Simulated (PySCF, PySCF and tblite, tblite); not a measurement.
# C8H11NO: telling isomers apart by computed NMR, part 2 of 4

PySCF and tblite. Atoms count from 0. Earlier steps stand in the parts before.

## 7. The ensemble, isomer A: properties at WP04/6-31G*

The job: settings as JSON, then the geometry in Å.

```
{"job": {"study": "conf", "smiles": "CO[C@H]1[C@H]2CC[C@]1(C#N)C2", "search": {"seed": 5451, "n_embed": 60, "ff_keep": 14, "window": 2.5, "nmax": 6, "temps": [250, 298.15, 350], "t_ref": 298.15, "order": 0.0005}, "level": {"nmr": {"xc": "WP04", "basis": "6-31G*"}, "sp": {"xc": "PBE0", "basis": "def2-SVP"}}, "kind": "conf"}, "charge": 0, "multiplicity": 1}
C      2.584712     0.431089     0.155328
O      1.608382    -0.546751    -0.115796
C      0.507782    -0.050875    -0.803011
C     -0.643657    -1.030892    -1.077408
C     -0.912048    -1.595094     0.318858
C     -0.884758    -0.283749     1.134801
C     -0.609652     0.706749    -0.007939
C     -0.481976     2.086861     0.308023
N     -0.349710     3.200197     0.545519
C     -1.566362     0.196879    -1.107942
H      2.180770     1.238903     0.776060
H      2.976746     0.864707    -0.772515
H      3.386820    -0.073743     0.689375
H      0.816710     0.513462    -1.693358
H     -0.595043    -1.735078    -1.901630
H     -0.126896    -2.282525     0.625286
H     -1.874879    -2.101125     0.372847
H     -1.830248    -0.069454     1.631935
H     -0.085583    -0.272920     1.874328
H     -2.602882     0.048919    -0.815945
H     -1.507148     0.771381    -2.029411
```

Standard output:

```text
conformer  sym    E(xTB)   E(DFT)   G(298.15 K)  weight  dipole/D
    1     C1      0.000    0.000    0.000   0.8731    3.139
    2     C1      1.368    1.266    1.143   0.1269    4.967

mean shielding (ppm) by class
class atoms           250 K   298.15 K      350 K
  0 C  0            131.161    131.172    131.183
  1 O  1            281.965    282.142    282.318
  2 C  2             105.26    105.284    105.308
  3 C  3            141.812     141.86    141.908
  4 C  4            159.191     159.21    159.228
  5 C  5            155.142    155.133    155.123
  6 C  6            147.205    147.146    147.088
  7 C  7             83.497     83.555     83.613
  8 N  8              6.735      6.757      6.779
  9 C  9            151.143    151.134    151.126
 10 H  10,11,12      29.209     29.216     29.223
 11 H  13            29.173     29.176     29.179
 12 H  14            30.385     30.382     30.379
 13 H  15            30.601     30.609     30.616
 14 H  16            31.094     31.093     31.093
 15 H  17            30.843     30.844     30.844
 16 H  18            30.517     30.511     30.505
 17 H  19            31.383     31.382      31.38
 18 H  20            31.259     31.258     31.258
```

The search (ETKDG and KDG, MMFF94s, GFN2-xTB) embedded 60 structures, kept 2 distinct ones after the force field and 2 after xTB; 2 were carried on (window 2.5 kcal/mol at the search's own energies). Energies: PBE0/def2-SVP with D3(BJ).

The conformers at 298 K:

```
no.  group  mirror pair  ΔE xTB  ΔE DFT    ΔG  weight (%)  μ (D)  C0–O1–C2–C3 (°)     A, B, C (GHz)
  1     C1           no    0.00    0.00  0.00        87.3   3.14             -177  1.68, 1.50, 1.02
  2     C1           no    1.37    1.27  1.14        12.7   4.97               82  1.95, 1.23, 0.96
```

Energies in kcal/mol. ΔG holds xTB vibrations and rotation, symmetry numbers and mirror pairs.

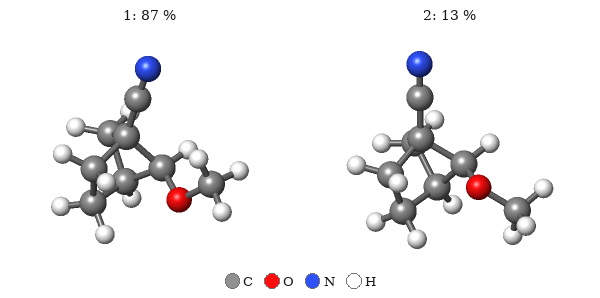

Conformers, most populated first.

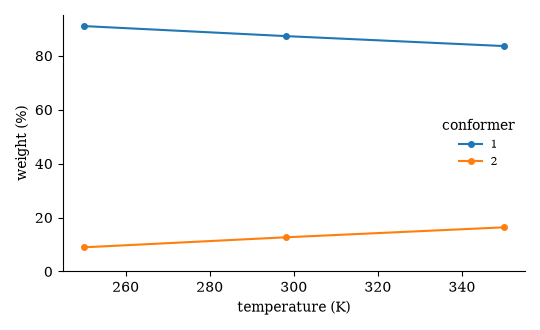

Weights against temperature.

Other ways of weighting, at the same temperature:

```
                                  scheme    1   2  mean μ (D)
                         DFT free energy   87  13        3.37
            DFT energy, symmetry counted   89  11        3.33
                        DFT energy alone   89  11        3.33
            xTB energy, symmetry counted   91   9        3.30
                         xTB free energy   89  11        3.34
                   lowest conformer only  100   0        3.14
                           equal weights   50  50        4.05
conformers found from three starts alone  100   0        3.14
```

Shifts against references run at the same level ($^{15}$N NH3 248.4, $^{17}$O H2O 314.5, $^{1}$H TMS 32.67, $^{13}$C TMS 186.1 ppm of shielding), by class of atoms, at 298 K:

```
        atoms                              environment  no. 1  no. 2  average
           C7                           nitrile carbon  102.7  101.2    102.5
           C2                       sp3 CH bonded to O   80.9   80.2     80.8
           C0                methyl carbon bonded to O   55.0   54.7     54.9
           C3                         sp3 CH in a ring   44.4   43.1     44.2
           C6     quaternary sp3 carbon α to a nitrile   38.7   40.3     38.9
           C9                        sp3 CH2 in a ring   34.9   35.1     35.0
           C5                        sp3 CH2 in a ring   30.9   31.2     31.0
           C4                        sp3 CH2 in a ring   26.9   26.4     26.9
          H13        hydrogen on an sp3 CH bonded to O   3.50   3.43     3.49
H10, H11, H12  hydrogen on a methyl carbon bonded to O   3.48   3.28     3.45
          H14          hydrogen on an sp3 CH in a ring   2.28   2.36     2.29
          H18         hydrogen on an sp3 CH2 in a ring   2.14   2.30     2.16
          H15         hydrogen on an sp3 CH2 in a ring   2.09   1.88     2.06
          H17         hydrogen on an sp3 CH2 in a ring   1.83   1.81     1.82
          H16         hydrogen on an sp3 CH2 in a ring   1.57   1.59     1.58
          H20         hydrogen on an sp3 CH2 in a ring   1.41   1.41     1.41
          H19         hydrogen on an sp3 CH2 in a ring   1.28   1.32     1.29
           O1                             ether oxygen   32.9   28.2     32.3
           N8                         nitrile nitrogen  241.7  241.2    241.7
```

Effective distances for nuclear Overhauser effects, ⟨r⁻⁶⟩^(−1/6) over all pairs of two classes (Å): H17···H18 1.77; H15···H16 1.78; H19···H20 1.79; H13···H20 2.36; H15···H18 2.37; H16···H17 2.39; H16···H19 2.56; H17···H19 2.57.

## 8. GFN2-xTB relaxation, isomer B, conformer 1

The job: settings as JSON, then the geometry in Å.

```
{"job": {"xc": "GFN2-xTB", "basis": "xTB", "kind": "relax"}, "charge": 0, "multiplicity": 1}
C      2.884800    -0.012000     0.515200
O      1.795800     0.696000    -0.104600
C      0.620000    -0.087200    -0.374600
C     -0.494500     0.664700    -1.223100
C     -1.598100    -0.383200    -1.404500
C     -1.656300    -0.955500     0.007200
C     -0.561700    -0.088500     0.652300
C     -0.286800    -0.304600     2.047200
N     -0.077000    -0.509900     3.168000
C     -0.852200     1.346700     0.145700
H      3.687100     0.695000     0.698000
H      3.231500    -0.800800    -0.149700
H      2.556100    -0.440300     1.478900
H      0.890300    -1.064900    -0.790900
H     -0.193400     1.291400    -2.050700
H     -1.325200    -1.140600    -2.137500
H     -2.546300     0.078200    -1.702200
H     -2.636700    -0.811800     0.467000
H     -1.407800    -2.019400     0.029800
H     -1.869100     1.717900     0.249600
H     -0.169500     2.145800     0.478300
```

Standard output:

```text
step      E/eV     max force
  0    -807.13064    1.653
  1    -807.19692    4.211
  2    -807.25381    2.342
  3    -807.31444    0.602
  4    -807.33708    0.427
  5    -807.36709    0.630
  6    -807.37991    0.432
  7    -807.39042    0.186
  8    -807.39732    0.206
  9    -807.40270    0.236
 10    -807.40521    0.101
 11    -807.40666    0.080
 12    -807.40807    0.126
 13    -807.40967    0.146
 14    -807.41090    0.108
 15    -807.41159    0.056
 16    -807.41208    0.076
 17    -807.41264    0.089
 18    -807.41322    0.083
 19    -807.41368    0.061
 20    -807.41404    0.063
 21    -807.41442    0.087
 22    -807.41489    0.078
 23    -807.41540    0.068
 24    -807.41591    0.062
 25    -807.41650    0.092
 26    -807.41730    0.123
 27    -807.41835    0.113
 28    -807.41939    0.075
 29    -807.42017    0.058
 30    -807.42065    0.075
 31    -807.42097    0.059
 32    -807.42120    0.031
 33    -807.42120    0.031
 34    -807.42129    0.050
 35    -807.42139    0.091
 36    -807.42152    0.023
 37    -807.42160    0.042
 38    -807.42177    0.063
 39    -807.42189    0.046
 40    -807.42199    0.022
 41    -807.42207    0.029
 42    -807.42215    0.038
 43    -807.42225    0.035
 44    -807.42235    0.022
 45    -807.42245    0.032
 46    -807.42255    0.043
 47    -807.42266    0.033
 48    -807.42276    0.023
 49    -807.42287    0.024
 50    -807.42297    0.040
 51    -807.42307    0.038
 52    -807.42318    0.026
 53    -807.42332    0.030
 54    -807.42346    0.032
 55    -807.42359    0.037
 56    -807.42372    0.031
 57    -807.42387    0.030
 58    -807.42404    0.042
 59    -807.42418    0.037
 60    -807.42427    0.018
 61    -807.42432    0.015
 62    -807.42436    0.017
 63    -807.42440    0.018
 64    -807.42443    0.012
 65    -807.42446    0.013
 66    -807.42450    0.018
 67    -807.42455    0.023
 68    -807.42460    0.018
 69    -807.42465    0.014
 70    -807.42469    0.016
 71    -807.42473    0.023
 72    -807.42478    0.019
 73    -807.42482    0.016
 74    -807.42485    0.012
 75    -807.42487    0.014
 76    -807.42489    0.013
 77    -807.42490    0.010
 78    -807.42491    0.007
 79    -807.42492    0.008
 80    -807.42493    0.007
 81    -807.42493    0.005
 82    -807.42494    0.005
 83    -807.42495    0.009
 84    -807.42495    0.008
 85    -807.42496    0.005
 86    -807.42496    0.005
 87    -807.42497    0.004
 88    -807.42497    0.004
 89    -807.42497    0.003
```

Relaxing gained 0.294 eV and moved the atoms by 0.12 Å on average (rms).

**GFN2-xTB relaxation, isomer B, conformer 2**

The job: settings as JSON, then the geometry in Å.

```
{"job": {"xc": "GFN2-xTB", "basis": "xTB", "kind": "relax"}, "charge": 0, "multiplicity": 1}
C      2.851700    -0.065300    -0.828400
O      1.748300    -0.739100    -0.232000
C      0.447900    -0.214700    -0.506000
C     -0.029400     1.035900     0.324900
C     -1.422500     1.357400    -0.194700
C     -2.004300    -0.060700    -0.281800
C     -0.783100    -0.836300     0.229500
C     -0.899800    -2.256700     0.329900
N     -1.038100    -3.414800     0.398900
C     -0.289900    -0.024200     1.464900
H      3.767900    -0.560700    -0.533700
H      2.870100     0.973900    -0.488300
H      2.746500    -0.098800    -1.906600
H      0.308300    -0.112900    -1.597200
H      0.671500     1.845100     0.529800
H     -1.385800     1.840500    -1.172600
H     -1.987500     1.998200     0.487900
H     -2.878200    -0.179000     0.366300
H     -2.272600    -0.326200    -1.299300
H     -1.029100     0.248500     2.219100
H      0.599000    -0.393100     1.986000
```

Standard output:

```text
step      E/eV     max force
  0    -807.04367    2.834
  1    -806.95110    9.426
  2    -807.21664    0.894
  3    -807.24813    0.486
  4    -807.28505    0.398
  5    -807.30582    0.407
  6    -807.32127    0.251
  7    -807.33050    0.184
  8    -807.33756    0.161
  9    -807.34238    0.138
 10    -807.34483    0.082
 11    -807.34609    0.075
 12    -807.34718    0.078
 13    -807.34836    0.081
 14    -807.34927    0.071
 15    -807.34980    0.043
 16    -807.35018    0.042
 17    -807.35059    0.048
 18    -807.35100    0.050
 19    -807.35133    0.047
 20    -807.35160    0.038
 21    -807.35160    0.038
 22    -807.35172    0.055
 23    -807.35178    0.222
 24    -807.35206    0.060
 25    -807.35213    0.033
 26    -807.35230    0.030
 27    -807.35248    0.043
 28    -807.35266    0.040
 29    -807.35284    0.028
 30    -807.35300    0.024
 31    -807.35314    0.023
 32    -807.35327    0.030
 33    -807.35340    0.028
 34    -807.35354    0.025
 35    -807.35368    0.023
 36    -807.35381    0.023
 37    -807.35392    0.023
 38    -807.35402    0.021
 39    -807.35409    0.018
 40    -807.35416    0.020
 41    -807.35422    0.020
 42    -807.35427    0.018
 43    -807.35431    0.017
 44    -807.35435    0.014
 45    -807.35438    0.013
 46    -807.35441    0.012
 47    -807.35444    0.015
 48    -807.35448    0.016
 49    -807.35452    0.019
 50    -807.35457    0.020
 51    -807.35462    0.017
 52    -807.35467    0.016
 53    -807.35472    0.020
 54    -807.35478    0.017
 55    -807.35482    0.013
 56    -807.35485    0.011
 57    -807.35487    0.012
 58    -807.35489    0.009
 59    -807.35490    0.006
 60    -807.35491    0.005
 61    -807.35491    0.004
 62    -807.35492    0.005
 63    -807.35492    0.005
 64    -807.35492    0.004
 65    -807.35493    0.004
```

The energy fell by 0.311 eV, and the atoms moved 0.08 Å (root mean square).

## 9. Shieldings, isomer B, conformer 1: WP04/6-31G*

The job: settings as JSON, then the geometry in Å.

```
{"job": {"xc": "WP04", "basis": "6-31G*", "kind": "nmr", "pop": false}, "charge": 0, "multiplicity": 1}
C      2.734051    -0.015621     0.543512
O      1.755292     0.659630    -0.213112
C      0.606883    -0.088505    -0.452567
C     -0.468624     0.711026    -1.212268
C     -1.557240    -0.342513    -1.408241
C     -1.574520    -0.951955     0.012655
C     -0.491545    -0.078942     0.667225
C     -0.196164    -0.322697     2.036794
N      0.039811    -0.524587     3.140098
C     -0.851542     1.328437     0.140991
H      3.583338     0.660352     0.614454
H      3.043661    -0.943292     0.046979
H      2.370461    -0.253994     1.548077
H      0.862960    -1.084573    -0.842136
H     -0.193257     1.329189    -2.059713
H     -1.290415    -1.073343    -2.170815
H     -2.511809     0.107360    -1.677103
H     -2.535853    -0.834745     0.511814
H     -1.305159    -2.008184     0.024343
H     -1.879704     1.655314     0.277996
H     -0.149547     2.088585     0.470547
```

Standard output:

```text
coarse grid: 17656 points
cycle   1  E = -451.7435427283  dE =  1.469e+00  |g| = 9.935e-01  |ddm| = 4.586e+00
cycle   2  E = -451.2716872749  dE =  4.719e-01  |g| = 1.783e+00  |ddm| = 2.932e+00
cycle   3  E = -451.9177155596  dE = -6.460e-01  |g| = 4.286e-01  |ddm| = 2.182e+00
cycle   4  E = -451.9581645261  dE = -4.045e-02  |g| = 1.284e-01  |ddm| = 4.702e-01
cycle   5  E = -451.9612976437  dE = -3.133e-03  |g| = 4.579e-02  |ddm| = 1.614e-01
cycle   6  E = -451.9617236786  dE = -4.260e-04  |g| = 1.216e-02  |ddm| = 5.165e-02
cycle   7  E = -451.9617556619  dE = -3.198e-05  |g| = 2.495e-03  |ddm| = 1.459e-02
cycle   8  E = -451.9617571927  dE = -1.531e-06  |g| = 6.232e-04  |ddm| = 3.378e-03
final grid: 170960 points
cycle   9  E = -451.8551334053  dE = -8.153e-05  |g| = 1.153e-02  |ddm| = 5.227e-02
cycle  10  E = -451.8550963718  dE =  3.703e-05  |g| = 1.735e-02  |ddm| = 2.797e-02
cycle  11  E = -451.8551637367  dE = -6.736e-05  |g| = 4.201e-03  |ddm| = 1.853e-02
cycle  12  E = -451.8551672924  dE = -3.556e-06  |g| = 1.244e-03  |ddm| = 4.440e-03
cycle  13  E = -451.8551676182  dE = -3.258e-07  |g| = 2.847e-04  |ddm| = 1.240e-03
cycle  14  E = -451.8551676339  dE = -1.565e-08  |g| = 7.805e-05  |ddm| = 3.345e-04
cycle  15  E = -451.8551676351  dE = -1.238e-09  |g| = 2.449e-05  |ddm| = 1.070e-04
cycle  16  E = -451.8551676352  dE = -1.412e-10  |g| = 6.094e-06  |ddm| = 2.828e-05
converged SCF energy = -451.8551676352

GIAO shielding tensors (ppm)
atom      isotropic    diamagn.    paramagn.     s11        s22        s33       span
  0 C      130.527     246.292    -115.765    102.384    109.978    179.219     76.835
  1 O      291.139     392.285    -101.147    270.256    277.919    325.241     54.985
  2 C       96.961     247.761    -150.800     79.358     85.364    126.161     46.803
  3 C      140.721     249.629    -108.908    126.515    137.523    158.125     31.610
  4 C      159.556     249.954     -90.398    154.023    155.292    169.352     15.328
  5 C      153.514     249.736     -96.222    140.482    149.244    170.815     30.333
  6 C      147.828     249.223    -101.394    137.747    142.307    163.431     25.684
  7 C       83.222     258.347    -175.125    -23.970    -18.083    291.720    315.690
  8 N        5.316     346.000    -340.684   -137.656   -132.602    286.205    423.861
  9 C      145.250     253.783    -108.533    132.577    147.280    155.893     23.316
 10 H       29.114      28.972       0.142     25.440     26.817     35.086      9.646
 11 H       29.527      29.741      -0.214     26.401     27.086     35.094      8.693
 12 H       28.404      30.801      -2.397     23.103     28.905     33.205     10.101
 13 H       28.968      33.250      -4.281     24.528     30.270     32.107      7.579
 14 H       30.495      30.618      -0.122     26.401     28.430     36.656     10.255
 15 H       31.009      30.459       0.550     27.502     28.238     37.288      9.785
 16 H       31.050      29.706       1.344     27.252     28.225     37.673     10.420
 17 H       30.727      29.998       0.729     26.972     28.716     36.494      9.523
 18 H       30.776      31.058      -0.282     27.338     28.885     36.103      8.765
 19 H       31.064      31.527      -0.463     27.386     28.748     37.059      9.674
 20 H       29.770      31.821      -2.051     26.002     29.777     33.532      7.530
```

Run time: 23 s. Hardware: 1 thread of Arm Neoverse V2, shared host; peak memory 0.86 GiB.

This run: HOMO -8.45 eV, LUMO -1.25 eV; dipole 3.67 D.

## 10. Single-point energy, isomer B, conformer 1: PBE0/def2-SVP

Changed since step 9:

```diff
@@ -1,2 +1,2 @@
-{"job": {"xc": "WP04", "basis": "6-31G*", "kind": "nmr", "pop": false}, "charge": 0, "multiplicity": 1}
+{"job": {"xc": "PBE0", "basis": "def2-SVP", "kind": "sp"}, "charge": 0, "multiplicity": 1}
 C      2.734051    -0.015621     0.543512
```

Standard output:

```text
coarse grid: 17656 points
cycle   1  E = -440.3891944448  dE =  1.613e+00  |g| = 6.386e-01  |ddm| = 5.251e+00
cycle   2  E = -440.2168742101  dE =  1.723e-01  |g| = 1.119e+00  |ddm| = 2.219e+00
cycle   3  E = -440.4694816587  dE = -2.526e-01  |g| = 2.034e-01  |ddm| = 1.470e+00
cycle   4  E = -440.4778706253  dE = -8.389e-03  |g| = 7.483e-02  |ddm| = 2.693e-01
cycle   5  E = -440.4789859531  dE = -1.115e-03  |g| = 1.721e-02  |ddm| = 9.317e-02
cycle   6  E = -440.4790478578  dE = -6.190e-05  |g| = 5.286e-03  |ddm| = 2.989e-02
cycle   7  E = -440.4790537631  dE = -5.905e-06  |g| = 1.051e-03  |ddm| = 1.003e-02
final grid: 170960 points
cycle   8  E = -440.5504926544  dE = -4.992e-05  |g| = 1.219e-02  |ddm| = 7.599e-02
cycle   9  E = -440.5504603120  dE =  3.234e-05  |g| = 1.760e-02  |ddm| = 3.998e-02
cycle  10  E = -440.5505256534  dE = -6.534e-05  |g| = 1.616e-03  |ddm| = 2.613e-02
cycle  11  E = -440.5505261441  dE = -4.907e-07  |g| = 6.665e-04  |ddm| = 2.557e-03
cycle  12  E = -440.5505262298  dE = -8.566e-08  |g| = 2.267e-04  |ddm| = 7.730e-04
cycle  13  E = -440.5505262406  dE = -1.088e-08  |g| = 5.135e-05  |ddm| = 2.924e-04
cycle  14  E = -440.5505262412  dE = -5.565e-10  |g| = 1.481e-05  |ddm| = 1.060e-04
converged SCF energy = -440.5505262412
```

It took 15 s on 1 thread of Arm Neoverse V2, shared host; peak memory 0.69 GiB.

In short: HOMO -7.45 eV, LUMO 0.72 eV; dipole 3.51 D.

(Part 2 of 4 ends here.)
